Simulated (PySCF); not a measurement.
# CH2AlNO (AlH2(NCO)): a chain of runs

We compute a saddle-point search (HF/DZVP2), then the energy, then a single-point energy (rSCAN/6-311+G**) of CH2AlNO (AlH2(NCO)). 

Program for the calculation: PySCF 2.14.0.

## 1. Starting point

CH2AlNO has 6 atoms, charge 0, and is taken as a singlet. SMILES: `[H][Al]([H])[N]=C=O`. The run starts from this shape.

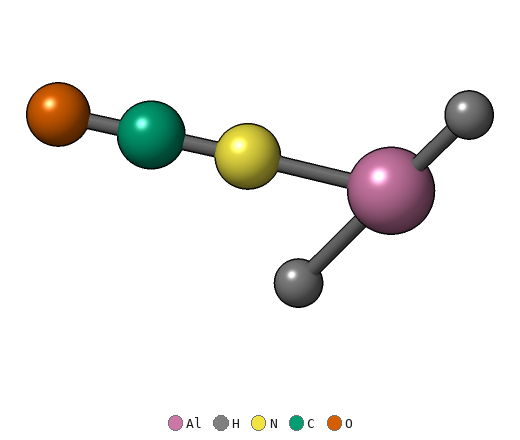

The structure, seen from a chosen angle (aluminium pink, hydrogen grey, nitrogen yellow, carbon teal, oxygen orange).

## 2. A saddle-point search at HF/DZVP2 (max memory mb 1860) (run 1)

File input.py:

```python
from pyscf import gto
from pyscf.geomopt.geometric_solver import kernel as optimise

system = gto.M(
    atom='''
Al     0.616590     1.066920    -0.003070
H      1.558880    -0.514312     0.040049
H     -0.154020     2.393280    -0.031630
N     -0.280950    -0.478690    -0.021770
C     -0.878420    -1.518110    -0.004440
O     -1.453220    -2.517550     0.012570
''',
    max_memory=1860,
    basis='dzvp2',
    verbose=3,
)

myscf = system.RHF()
converged, mol_eq = optimise(myscf, maxsteps=60, transition=True, hessian=True)
print('converged:', converged)
print(mol_eq.tostring())

myscf.reset(mol_eq)
system = mol_eq
myscf.kernel()
e_tot = myscf.e_tot
print('E(%s) = %.9f' % ('HF', e_tot))
```

Run with:

```bash
OMP_NUM_THREADS=1 python input.py
```

Output:

```text
converged SCF energy = -410.205853444204

[... 34 lines left out ...]
> Will converge when all 5 criteria are reached:
[... 38 lines left out ...]
Note: Free energy does not include contribution from imaginary mode(s)
[... 11 lines left out ...]
Step    0 : Gradient = 5.834e-02/8.165e-02 (rms/max) Energy = -410.2058534442
[... 84 lines left out ...]
converged SCF energy = -410.225440354037
[... 95 lines left out ...]
converged SCF energy = -410.250828173757
[... 95 lines left out ...]
converged SCF energy = -410.267896842758
[... 95 lines left out ...]
converged SCF energy = -410.282674274951
[... 14 lines left out ...]
Geometry optimization cycle 18
Cartesian coordinates (Angstrom)
 Atom        New coordinates             dX        dY        dZ
  Al   0.675814   0.846058   0.050964   -0.018086 -0.033777  0.017003
   H   2.214058  -0.001666   0.283419    0.005577  0.041088  0.019774
   H  -0.305156   2.034284   0.211616   -0.016652 -0.030092  0.015652
   N  -0.385385  -0.586130  -0.277945   -0.029043 -0.024654  0.015750
   C  -1.113026  -1.512748  -0.159182   -0.035839 -0.018958  0.014326
   O  -1.816016  -2.427778  -0.024917   -0.044532 -0.013122  0.009745
converged SCF energy = -410.287008856426
```

It took 7.1 min on 1 thread of Intel Xeon at 2.50GHz (Skylake/Cascade Lake), shared host.

Time ran out before the run finished.

## 3. A single-point energy at HF/DZVP2 (max memory mb 1860) (run 4)

File input.py:

```python
from pyscf import gto, scf

molecule = gto.M(
    atom='''
Al       0.616590       1.066920      -0.003070
H        2.150020       1.054150       0.048330
H       -0.154020       2.393280      -0.031630
N       -0.280950      -0.478690      -0.021770
C       -0.878420      -1.518110      -0.004440
O       -1.453220      -2.517550       0.012570
''',
    verbose=3,
    basis='dzvp2',
    max_memory=1860,
)

hf = scf.RHF(molecule)
hf.kernel()

etot = hf.e_tot
print('E = %.10f Eh' % etot)
```

Run with:

```bash
OMP_NUM_THREADS=1 python input.py
```

Output:

```text
converged SCF energy = -410.311958042149
E = -410.3119580421 Eh
```

Wall time 4.5 s (1 thread of Intel Xeon at 2.50GHz (Skylake/Cascade Lake), shared host); peak memory 0.12 GiB.

## 4. The energy at rSCAN/6-311+G(d,p) (Cartesian functions, max memory mb 1860) (run 6)

File run.py:

```python
from pyscf import gto, dft

molecule = gto.Mole()
molecule.atom = '''
Al   0.616590   1.066920  -0.003070
H    2.150020   1.054150   0.048330
H   -0.154020   2.393280  -0.031630
N   -0.280950  -0.478690  -0.021770
C   -0.878420  -1.518110  -0.004440
O   -1.453220  -2.517550   0.012570
'''
molecule.max_memory = 1860
molecule.verbose = 3
molecule.basis = '6-311+g**'
molecule.charge = 0
molecule.cart = True
molecule.build()

mf = dft.RKS(molecule)
mf.xc = 'rscan'
mf.kernel()

e_final = mf.e_tot
print('Final energy', e_final)
```

Run with:

```bash
OMP_NUM_THREADS=1 python run.py
```

Output:

```text
converged SCF energy = -411.811396446028
Final energy -411.8113964460275
```

Run time: 29 s. Hardware: 1 thread of Intel Xeon at 2.50GHz (Skylake/Cascade Lake), shared host; peak memory 0.6 GiB.

## 5. Summary of results

| quantity | value |
| --- | --- |
| run 4, HF/DZVP2: total energy | -410.31196 Eh |
| run 4, HF/DZVP2: dipole moment | 2.37 D |
| run 4, HF/DZVP2: HOMO energy | -11.61 eV |
| run 4, HF/DZVP2: LUMO energy | 0.80 eV |
| run 4, HF/DZVP2: HOMO–LUMO gap | 12.41 eV |
| run 6, rSCAN/6-311+G**: total energy | -411.81140 Eh |
| run 6, rSCAN/6-311+G**: dipole moment | 1.94 D |
| run 6, rSCAN/6-311+G**: HOMO energy | -7.39 eV |
| run 6, rSCAN/6-311+G**: LUMO energy | -2.33 eV |
| run 6, rSCAN/6-311+G**: HOMO–LUMO gap | 5.06 eV |
| run 1, HF/DZVP2 | no result (timeout) |

**Reading.** 1 of the 3 runs gave no usable result.
